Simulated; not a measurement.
**Run report: GeSiH$_{4}$, single-point calculation**

- system: GeSiH$_{4}$
- method: wB97M-V/def2-TZVP, RKS

The geometry was optimised with wB97X-V/def2-SVP.

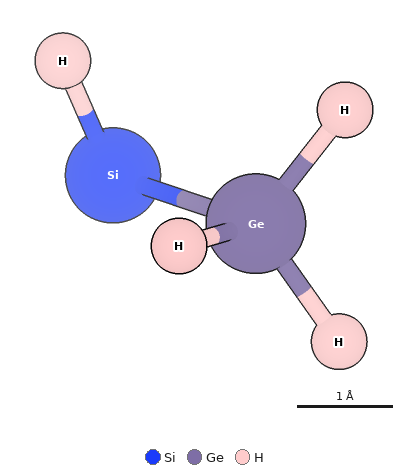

Figure 1. The structure as given in the input (ball-and-stick view, seen at a tilt). Sticks mark near contacts. Bond lengths as drawn: Ge–H 1.54 Å, Ge–Si 2.43 Å and H–Si 1.53 Å.

The input:
```yaml
crystal:
  periodic: [false, false, false]
  atoms:
    - {symbol: Si, position_ang: [-0.143801, -1.549176, -0.286644]}
    - {symbol: Ge, position_ang: [0.282512, 0.834469, -0.124659]}
    - {symbol: H, position_ang: [0.218917, -1.707281, 1.189011]}
    - {symbol: H, position_ang: [0.058266, 1.599794, -1.441448]}
    - {symbol: H, position_ang: [-0.638223, 1.458749, 0.944589]}
    - {symbol: H, position_ang: [1.739729, 1.080245, 0.318851]}
basis:
  gaussian:
    orbitals: def2-TZVP
hamiltonian:
  xc: {name: wB97M-V}
```

Launch command:
```bash
dft run in.yaml --threads 1 --pin off --max-ram 3480MiB --events-out events.jsonl --progress --plain --runs-dir runs
```

Output:
```
Functional definition: wB97M-V
  name "wB97M-V"
  parameter omega = 0.3/bohr
  parameter cx = 0.15
  parameter cx01 = 1.007
  parameter cx10 = 0.259
  parameter css00 = 0.443
  parameter css04 = -1.437
  parameter css10 = -4.535
  parameter css20 = -3.390
  parameter css43 = 4.278
  parameter cos00 = 1.000
  parameter cos10 = 1.358
  parameter cos20 = 2.924
  parameter cos21 = -8.812
  parameter cos60 = -1.390
  parameter cos61 = 9.142
  parameter b = 6.0
  parameter c = 0.01
  gx(w, u) = 1 - cx + cx01*u + cx10*w
  gss(w, u) = css00 + css04*u^4 + css10*w + css20*w^2 + css43*w^4*u^3
  gos(w, u) = cos00 + cos10*w + (cos20 + cos21*u)*w^2 + (cos60 + cos61*u)*w^6
  exchange = spin_sum(e_x_unif_sr(omega)*gx(b97_w, b97_u_x)) + cx*exact_x_sr(omega) + exact_x_lr(omega)
  correlation = spin_sum(e_c_pw_mod_same_spin*gss(b97_w, b97_u_same))
      + integral(e_c_pw_mod_opposite_spin*gos(b97_w_opposite, b97_u_opposite)) + vv10(b, c)
814 factors; their error is unknown
198 factors; integrals over basis functions are off by at most 1.3e-5 eV
mean field evaluation 1: about -64454.4105 eV, gradient 1.5e1 eV
mean field evaluation 2: about -64454.7261 eV, gradient 1.2e1 eV
mean field evaluation 4: about -64454.8299 eV, gradient 5.2e-1 eV
mean field evaluation 8: about -64455.0094 eV, gradient 8.8e-2 eV
mean field -64455.00944553 eV, -2368.6779079486 hartree, gradient 6.5e-5 eV, S^2 0.000000; 0 other end points of the search recorded, 0 dependent functions left out
reference -64455.00948965 eV, -2368.6779095701 hartree; 25, 25 occupied and 84, 84 virtual orbitals, 814 factors
Total energy: -64455.00948965 eV, -2368.6779095701 hartree
```

Results in brief:

- outcome: converged
- total energy: −2368.677910 hartree
- basis functions: 109
- SCF solution under orbital rotations: stable
- hardware: 1 thread of Arm Neoverse V2, 24 GiB of memory available, shared host
- wall time: 8.7 s
- peak memory: 0.25 GiB
